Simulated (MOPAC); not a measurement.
**Run report: C$_{2}$HClF$_{2}$Ti, frequency calculation (part 1 of 2)**

The run: frequency calculation of C$_{2}$HClF$_{2}$Ti. Method and program: PM7, closed shell, dispersion built in (MOPAC 23.2.5).

The geometry was optimised with PM7.

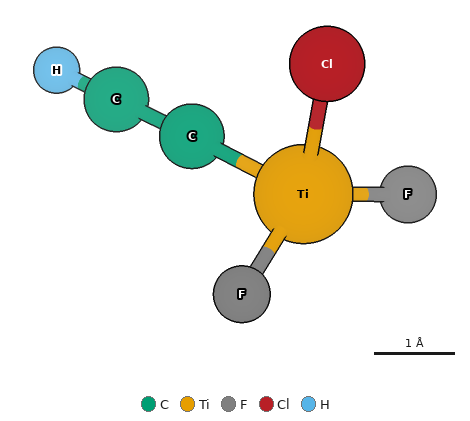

Fig. 1: The structure as given in the input (ball-and-stick view, seen at a tilt). Sticks mark near contacts. Bond lengths as drawn: Cl–Ti 2.18 Å, C–C 1.30 Å, C–H 1.02 Å, C–Ti 1.91 Å and F–Ti 1.71 Å.

### Input file (calc.mop)
```
PM7 FORCE THERMO CHARGE=0 THREADS=1 AUX(PRECISION=6)
C2HClF2Ti

C 1.224098 1 -1.516503 1 0.558191 1
C 0.448691 1 -0.562330 1 0.147429 1
Ti -0.695150 1 0.819795 1 -0.508203 1
F -2.130451 1 -0.031071 1 -0.895023 1
F 0.362585 1 1.761925 1 -1.471088 1
Cl -1.051821 1 1.912046 1 1.346483 1
H 1.836476 1 -2.269397 1 0.884686 1
```

Run as:
```bash
mopac calc.mop
```

### Output
```
MOPAC v23.2.5
PM7 CALCULATION RESULTS

 *  PM7        - The PM7 Hamiltonian to be used
 *
 *
 *
 *                 CHARGE ON SYSTEM = 0
 *
 *
 *
 *  FORCE      - FORCE CALCULATION SPECIFIED
 *  THREADS=1  - MULTI-THREADING NOT USED
 *  AUX        - OUTPUT AUXILIARY INFORMATION
 *  THERMO     - THERMODYNAMIC QUANTITIES TO BE CALCULATED
PM7 FORCE THERMO CHARGE=0 THREADS=1 AUX(PRECISION=6)
 C2HClF2Ti

   ATOM   CHEMICAL          X               Y               Z
  NUMBER   SYMBOL      (ANGSTROMS)     (ANGSTROMS)     (ANGSTROMS)

     1       C          1.22409800  *  -1.51650300  *   0.55819100  *
     2       C          0.44869100  *  -0.56233000  *   0.14742900  *
     3      Ti         -0.69515000  *   0.81979500  *  -0.50820300  *
     4       F         -2.13045100  *  -0.03107100  *  -0.89502300  *
     5       F          0.36258500  *   1.76192500  *  -1.47108800  *
     6      Cl         -1.05182100  *   1.91204600  *   1.34648300  *
     7       H          1.83647600  *  -2.26939700  *   0.88468600  *

          CARTESIAN COORDINATES

    NO.       ATOM           X           Y           Z

     1         C          1.2241     -1.5165      0.5582
     2         C          0.4487     -0.5623      0.1474
     3        Ti         -0.6952      0.8198     -0.5082
     4         F         -2.1305     -0.0311     -0.8950
     5         F          0.3626      1.7619     -1.4711
     6        Cl         -1.0518      1.9120      1.3465
     7         H          1.8365     -2.2694      0.8847

           Empirical Formula: C2 H Ti F2 Cl  =     7 atoms

      MOLECULAR POINT GROUP   :   Cs

      RHF CALCULATION, NO. OF DOUBLY OCCUPIED LEVELS = 17

          HEAT OF FORMATION =    -168.693134 KCALS/MOLE

          CARTESIAN COORDINATE DERIVATIVES

   NUMBER  ATOM         X            Y            Z

     1       C      0.009857    -0.007892     0.005482
     2       C     -0.009513     0.004792    -0.022212
     3      Ti     -0.003504    -0.000318    -0.001139
     4       F     -0.011850     0.004377    -0.006899
     5       F      0.016801    -0.000066     0.010990
     6      Cl     -0.013523     0.001150    -0.003393
     7       H      0.011735    -0.002045     0.017169

 DIPOLE           X         Y         Z       TOTAL
 POINT-CHG.    -1.372    -1.243     0.119     1.855
 HYBRID         0.766     1.071    -0.101     1.321
 SUM           -0.605    -0.172     0.018     0.629

          GRADIENT NORM =   0.04531

          MOLECULAR WEIGHT =  146.38

          ROTATIONAL CONSTANTS IN CM(-1)

          A =    0.07437215   B =    0.05578131   C =    0.04908818

           PRINCIPAL MOMENTS OF INERTIA IN UNITS OF 10**(-40)*GRAM-CM**2

          A =      376.3875   B =      501.8303   C =      570.2544

          ORIENTATION OF MOLECULE IN FORCE CALCULATION

    NO.       ATOM         X         Y         Z

     1          C      -2.9544    0.3136   -0.0358
     2          C      -1.6581    0.3136   -0.0358
     3         Ti       0.2512    0.3694   -0.0358
     4          F       0.6060    1.1212    1.4618
     5          F       0.6171    0.8176   -1.6478
     6         Cl       0.6808   -1.7594    0.1733
     7          H      -3.9783    0.3115   -0.0356

    FIRST DERIVATIVES WILL BE USED IN THE CALCULATION OF SECOND DERIVATIVES

          ESTIMATED TIME TO COMPLETE CALCULATION =        0.49 SECONDS

    FOR POINT-GROUP Cs   THERE ARE   2 UNIQUE SYMMETRY FUNCTIONS.

 STEP:   1 TIME =     0.01 SECS, INTEGRAL =      0.01 TIME LEFT: 172799.98
 STEP:   2 TIME =     0.01 SECS, INTEGRAL =      0.02 TIME LEFT: 172799.96
 STEP:   3 TIME =     0.02 SECS, INTEGRAL =      0.04 TIME LEFT: 172799.95
 STEP:   4 TIME =     0.01 SECS, INTEGRAL =      0.05 TIME LEFT: 172799.93
 STEP:   5 TIME =     0.02 SECS, INTEGRAL =      0.07 TIME LEFT: 172799.92
 STEP:   6 TIME =     0.01 SECS, INTEGRAL =      0.08 TIME LEFT: 172799.91
 STEP:   7 TIME =     0.01 SECS, INTEGRAL =      0.09 TIME LEFT: 172799.89
 STEP:   8 TIME =     0.01 SECS, INTEGRAL =      0.11 TIME LEFT: 172799.88
 STEP:   9 TIME =     0.01 SECS, INTEGRAL =      0.12 TIME LEFT: 172799.87
 STEP:  10 TIME =     0.01 SECS, INTEGRAL =      0.13 TIME LEFT: 172799.86
 STEP:  11 TIME =     0.02 SECS, INTEGRAL =      0.14 TIME LEFT: 172799.84
 STEP:  12 TIME =     0.01 SECS, INTEGRAL =      0.16 TIME LEFT: 172799.83
 STEP:  13                       INTEGRAL =      0.16 TIME LEFT: 172799.83
 STEP:  14                       INTEGRAL =      0.16 TIME LEFT: 172799.83
 STEP:  15                       INTEGRAL =      0.16 TIME LEFT: 172799.83
 STEP:  16 TIME =     0.01 SECS, INTEGRAL =      0.17 TIME LEFT: 172799.82
 STEP:  17 TIME =     0.02 SECS, INTEGRAL =      0.18 TIME LEFT: 172799.80
 STEP:  18 TIME =     0.01 SECS, INTEGRAL =      0.20 TIME LEFT: 172799.79
 STEP:  19 TIME =     0.02 SECS, INTEGRAL =      0.21 TIME LEFT: 172799.78
 STEP:  20 TIME =     0.02 SECS, INTEGRAL =      0.23 TIME LEFT: 172799.76
 STEP:  21 TIME =     0.02 SECS, INTEGRAL =      0.25 TIME LEFT: 172799.74

(To convert to Hartree/Bohr^2, multiply by (10^(-21) x N x a0^2)/(4.184 x 627.51) =  0.0642)

           FORCE MATRIX IN MILLIDYNES/ANGSTROM

                  C  1       C  2      Ti  3       F  4       F  5      Cl  6
 ------------------------------------------------------------------------------
     C    1  30.703370
     C    2  26.233401  28.544701
    Ti    3   0.548075   1.674228   8.209038
     F    4   0.043355   0.228731   3.837970   3.913682
     F    5   0.043331   0.228061   3.837795   0.083317   3.913682
    Cl    6   0.056289   0.290349   2.051364   0.145642   0.145702   2.322795
     H    7   4.004190   0.421930   0.122332   0.024761   0.024583   0.025078

                  H  7
 ------------------
     H    7   4.369270

          HEAT OF FORMATION =    -168.693134 KCALS/MOLE

          ZERO POINT ENERGY      15.355 KCAL/MOL

           NORMAL COORDINATE ANALYSIS (Total motion = 1 Angstrom)

   Root No.       1         2         3         4         5         6         7         8

                 1 A'      1 A"      2 A'      2 A"      3 A'      4 A'      3 A"      5 A'

                  82.5      95.1     129.5     138.1     169.5     282.4     311.2     423.1

           1   -0.0263   -0.0001   -0.0024    0.0000    0.1225   -0.0205    0.0000    0.0595
           2    0.2325    0.0203    0.0409    0.0021    0.0147   -0.0640   -0.0058   -0.0202
           3   -0.0229    0.2069   -0.0038    0.0167   -0.0013    0.0064   -0.0582    0.0023
           4   -0.0261    0.0000   -0.0027    0.0001    0.1212   -0.0200   -0.0001    0.0554
           5   -0.0233   -0.0064   -0.0646   -0.0069   -0.0239    0.3783    0.0364    0.0809
           6    0.0023   -0.0644    0.0065   -0.0721    0.0025   -0.0373    0.3686   -0.0078
           7   -0.0277    0.0000   -0.0041    0.0001    0.1344   -0.0038    0.0000    0.0354
           8   -0.0355   -0.0037   -0.1126   -0.0111    0.0007   -0.0294   -0.0047   -0.2037
           9    0.0035   -0.0375    0.0111   -0.1117   -0.0000    0.0029   -0.0480    0.0200
          10   -0.0624   -0.1410    0.0169    0.0557   -0.1959   -0.0398   -0.0885   -0.0326
          11   -0.0288    0.0008    0.2266   -0.2568    0.0419   -0.0007   -0.0261   -0.0580
          12    0.0091   -0.0049   -0.1678    0.0017    0.0607   -0.0089   -0.0317   -0.0943
          13   -0.0625    0.1409    0.0165   -0.0554   -0.1960   -0.0399    0.0885   -0.0330
          14   -0.0303   -0.0017    0.2551    0.2520    0.0293    0.0009    0.0194   -0.0389
          15   -0.0035   -0.0045    0.1203   -0.0485   -0.0678    0.0087   -0.0361    0.1035
          16    0.1229    0.0000   -0.0106   -0.0003   -0.0577    0.0621    0.0000   -0.0534
          17   -0.0032   -0.0004   -0.1012    0.0189   -0.0372   -0.0568    0.0005    0.3083
          18    0.0005   -0.0040    0.0099    0.1925    0.0036    0.0057    0.0051   -0.0303
          19   -0.0269   -0.0001   -0.0025    0.0000    0.1236   -0.0199    0.0001    0.0630
          20    0.4200    0.0395    0.1129    0.0084    0.0438   -0.3537   -0.0317   -0.0581
          21   -0.0414    0.4017   -0.0108    0.0793   -0.0041    0.0350   -0.3211    0.0061

   Root No.       9        10        11        12        13        14        15

                 6 A'      7 A'      4 A"      5 A"      8 A'      9 A'     10 A'

                 492.1     630.2     765.9     829.3     839.9    2551.2    3000.6

           1    0.2577   -0.0486    0.0000    0.0000    0.0001    0.1035   -0.1855
           2    0.0008    0.0084    0.0032   -0.0114   -0.1190   -0.0001   -0.0001
           3    0.0004   -0.0002    0.0310   -0.1158    0.0117    0.0000   -0.0000
           4    0.2481   -0.0472    0.0000   -0.0000    0.0001   -0.1693    0.1315
           5    0.0136   -0.0239   -0.0033    0.0041    0.0449   -0.0001    0.0000
           6   -0.0010    0.0027   -0.0345    0.0413   -0.0044   -0.0001    0.0000
           7   -0.1206    0.0778   -0.0000   -0.0000    0.0000    0.0008   -0.0007
           8    0.0216    0.1206    0.0205    0.0008    0.0020    0.0002   -0.0001
           9   -0.0022   -0.0120    0.2082    0.0086   -0.0002   -0.0000    0.0000
          10   -0.0152   -0.0699   -0.0550   -0.0011    0.0001    0.0003   -0.0001
          11   -0.0210   -0.1503   -0.1259   -0.0044   -0.0002    0.0002   -0.0000
          12   -0.0404   -0.2957   -0.2480   -0.0085   -0.0013    0.0004   -0.0001
          13   -0.0156   -0.0708    0.0552    0.0011    0.0001    0.0004   -0.0001
          14   -0.0129   -0.0901    0.0749    0.0026    0.0000    0.0001    0.0000
          15    0.0435    0.3189   -0.2678   -0.0092    0.0013   -0.0004    0.0001
          16    0.0007    0.0040   -0.0001   -0.0000   -0.0002    0.0002   -0.0001
          17   -0.0155   -0.0288    0.0001    0.0000   -0.0009   -0.0004    0.0001
          18    0.0015    0.0029    0.0008    0.0001    0.0001    0.0000   -0.0000
          19    0.2595   -0.0464    0.0001   -0.0002   -0.0019    0.7248    0.6818
          20   -0.0131   -0.0036   -0.0152    0.0799    0.8257    0.0015    0.0015
          21    0.0019    0.0012   -0.1563    0.8102   -0.0815    0.0000    0.0001

           MASS-WEIGHTED COORDINATE ANALYSIS (NORMAL COORDINATES)

   Root No.       1         2         3         4         5         6         7         8

                 1 A'      1 A"      2 A'      2 A"      3 A'      4 A'      3 A"      5 A'

                  82.5      95.1     129.5     138.1     169.5     282.4     311.2     423.1

           1   -0.0704   -0.0002   -0.0041    0.0001    0.2419   -0.0470    0.0000    0.0824
           2    0.6225    0.0564    0.0700    0.0034    0.0290   -0.1468   -0.0132   -0.0280
           3   -0.0613    0.5744   -0.0064    0.0270   -0.0025    0.0146   -0.1340    0.0032
           4   -0.0700    0.0000   -0.0045    0.0001    0.2392   -0.0458   -0.0002    0.0767
           5   -0.0623   -0.0178   -0.1105   -0.0110   -0.0472    0.8681    0.0837    0.1122
           6    0.0062   -0.1788    0.0112   -0.1162    0.0049   -0.0856    0.8483   -0.0108
           7   -0.1482    0.0000   -0.0140    0.0003    0.5299   -0.0174    0.0001    0.0981
           8   -0.1896   -0.0205   -0.3847   -0.0356    0.0027   -0.1348   -0.0217   -0.5641
           9    0.0185   -0.2078    0.0379   -0.3596   -0.0001    0.0132   -0.2205    0.0555
          10   -0.2101   -0.4923    0.0363    0.1129   -0.4863   -0.1149   -0.2562   -0.0568
          11   -0.0971    0.0029    0.4877   -0.5205    0.1041   -0.0019   -0.0755   -0.1012
          12    0.0306   -0.0171   -0.3613    0.0035    0.1506   -0.0256   -0.0916   -0.1645
          13   -0.2104    0.4921    0.0355   -0.1122   -0.4866   -0.1151    0.2562   -0.0575
          14   -0.1019   -0.0061    0.5491    0.5108    0.0728    0.0025    0.0562   -0.0678
          15   -0.0116   -0.0159    0.2589   -0.0983   -0.1684    0.0250   -0.1044    0.1805
          16    0.5654    0.0002   -0.0312   -0.0009   -0.1956    0.2449    0.0000   -0.1272
          17   -0.0149   -0.0018   -0.2977    0.0523   -0.1263   -0.2239    0.0020    0.7343
          18    0.0021   -0.0191    0.0290    0.5330    0.0121    0.0226    0.0201   -0.0722
          19   -0.0209   -0.0001   -0.0012    0.0000    0.0707   -0.0132    0.0001    0.0253
          20    0.3257    0.0318    0.0559    0.0039    0.0251   -0.2351   -0.0211   -0.0233
          21   -0.0321    0.3231   -0.0053    0.0370   -0.0023    0.0232   -0.2141    0.0025

   Root No.       9        10        11        12        13        14        15

                 6 A'      7 A'      4 A"      5 A"      8 A'      9 A'     10 A'

                 492.1     630.2     765.9     829.3     839.9    2551.2    3000.6

           1    0.5738   -0.0720    0.0000    0.0001    0.0005    0.3582   -0.6158
           2    0.0019    0.0125    0.0049   -0.0427   -0.4371   -0.0002   -0.0005
           3    0.0009   -0.0003    0.0471   -0.4331    0.0431    0.0001   -0.0001
           4    0.5524   -0.0700    0.0000   -0.0000    0.0003   -0.5861    0.4367
           5    0.0303   -0.0355   -0.0051    0.0153    0.1649   -0.0002    0.0001
           6   -0.0023    0.0040   -0.0525    0.1545   -0.0163   -0.0002    0.0001
           7   -0.5362    0.2306   -0.0001   -0.0000    0.0001    0.0056   -0.0043
           8    0.0959    0.3575    0.0623    0.0063    0.0145    0.0013   -0.0006
           9   -0.0098   -0.0355    0.6317    0.0641   -0.0014   -0.0001    0.0001
          10   -0.0425   -0.1305   -0.1050   -0.0050    0.0007    0.0015   -0.0005
          11   -0.0589   -0.2805   -0.2406   -0.0206   -0.0010    0.0007   -0.0001
          12   -0.1132   -0.5519   -0.4741   -0.0400   -0.0061    0.0017   -0.0004
          13   -0.0438   -0.1322    0.1055    0.0050    0.0006    0.0016   -0.0006
          14   -0.0361   -0.1681    0.1432    0.0124    0.0002    0.0003    0.0000
          15    0.1219    0.5951   -0.5118   -0.0433    0.0062   -0.0018    0.0003
          16    0.0027    0.0103   -0.0002   -0.0000   -0.0011    0.0013   -0.0005
          17   -0.0593   -0.0735    0.0001    0.0001   -0.0059   -0.0022    0.0007
          18    0.0057    0.0075    0.0022    0.0006    0.0006    0.0002   -0.0001
          19    0.1674   -0.0199    0.0000   -0.0003   -0.0020    0.7267    0.6558
          20   -0.0084   -0.0015   -0.0067    0.0866    0.8785    0.0015    0.0015
          21    0.0012    0.0005   -0.0688    0.8779   -0.0867    0.0000    0.0001

          DESCRIPTION OF VIBRATIONS

 VIBRATION          1    1A'         ATOM PAIR     ENERGY CONTRIBUTION    RADIAL
 FREQUENCY            82.53         C 1 -- C 2         +48.5% (308.9%)      0.0%
 TRANSITION DIPOLE   0.2200         C 2 -- Ti3         +17.8% (187.1%)     29.9%
 TRAVEL (Ang.)       0.3753         C 1 -- H 7         +17.4% (185.1%)      2.6%
 REDUCED MASS        5.8013         Ti3 -- Cl6          +6.7% (114.9%)      0.2%
 EFFECTIVE MASS     88.5854
 FORCE CONSTANT      0.0233

 VIBRATION          2    1A"         ATOM PAIR     ENERGY CONTRIBUTION    RADIAL
 FREQUENCY            95.10         C 1 -- C 2         +55.1% (259.2%)      0.0%
 TRANSITION DIPOLE   0.1991         C 2 -- Ti3         +10.3% (112.3%)      0.0%
 TRAVEL (Ang.)       0.4387         Ti3 -- F 4         +10.3% (111.9%)      2.0%
 REDUCED MASS        3.6839         Ti3 -- F 5         +10.3% (111.9%)      1.8%
 EFFECTIVE MASS     65.7857
 FORCE CONSTANT      0.0196

 VIBRATION          3    2A'         ATOM PAIR     ENERGY CONTRIBUTION    RADIAL
 FREQUENCY           129.50         Ti3 -- F 5         +29.6% (108.7%)      0.2%
 TRANSITION DIPOLE   0.7113         Ti3 -- F 4         +29.6% (108.6%)      0.2%
 TRAVEL (Ang.)       0.2818         C 2 -- Ti3         +24.6% ( 99.1%)      0.4%
 REDUCED MASS        6.5587         Ti3 -- Cl6         +11.6% ( 68.2%)    100.0%
 EFFECTIVE MASS     28.0552
 FORCE CONSTANT      0.0648

 VIBRATION          4    2A"         ATOM PAIR     ENERGY CONTRIBUTION    RADIAL
 FREQUENCY           138.14         Ti3 -- Cl6         +31.9% (135.4%)      0.0%
 TRANSITION DIPOLE   0.6727         C 2 -- Ti3         +28.2% (127.3%)      0.0%
 TRAVEL (Ang.)       0.2682         Ti3 -- F 4         +19.1% (104.7%)      4.3%
 REDUCED MASS        6.7881         Ti3 -- F 5         +19.1% (104.7%)      4.2%
 EFFECTIVE MASS     37.9606
 FORCE CONSTANT      0.0763

 VIBRATION          5    3A'         ATOM PAIR     ENERGY CONTRIBUTION    RADIAL
 FREQUENCY           169.53         C 2 -- Ti3         +37.9% (283.6%)     98.0%
 TRANSITION DIPOLE   1.7555         C 1 -- H 7         +36.9% (279.6%)    100.0%
 TRAVEL (Ang.)       0.2429         C 1 -- C 2          +9.1% (139.3%)      0.1%
 REDUCED MASS        6.7397         Ti3 -- F 5          +5.6% (109.3%)      0.2%
 EFFECTIVE MASS     43.3347
 FORCE CONSTANT      0.1141
```

Cost: the MOPAC run behind this (7 atoms in its input) took 0.32 s of wall time on one thread of Intel Xeon Platinum 8259CL (Skylake/Cascade Lake). The host was shared with other jobs, which can slow a run.
